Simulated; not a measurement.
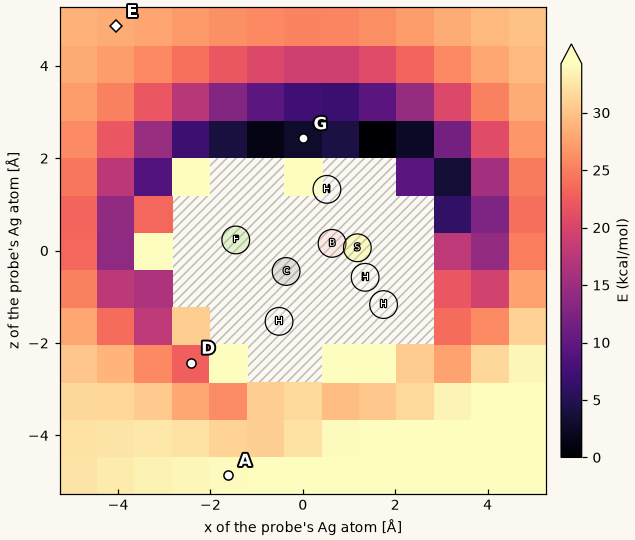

CH₄BFS (SMILES BC(F)S) with the probe Ag+. The probe is moved over the plane through the molecule's long axis and the normal of its main plane. Coordinates scanned: (1) x of the probe's Ag atom; (2) z of the probe's Ag atom. Nothing is relaxed (molecule and probe rigid). The scan uses a 13 × 13 grid. At 33 points there is no value (left out of the scan, as a rule where atoms come close). All energies are given in kcal/mol relative to the lowest grid point. Energies and slopes of some neighbouring points disagree (a jump in structure or state, or too coarse a mesh). All numbers below come from an electronic-structure code, RKS B3LYP-D4/def2-SVP.

Drawn: one coloured cell a grid point, labelled circles for the molecule's atoms, projected on the plane, one colour for all values above the top of the scale, hatched blanks where no value was computed, lettered points.

> Rank the lettered points by energy, lowest first.

G (2.7 kcal/mol), D (22.7 kcal/mol), E (28.3 kcal/mol), A (34.1 kcal/mol).

The run behind this (9 atoms in its input) needed 39 min on one thread of Arm Neoverse N1. Command: `dft run input.yaml --threads 1 --pin off --max-ram 2560MiB --backend cpu --events-out ev --progress --plain --runs-dir out`. The host was shared, and the program was a development build.
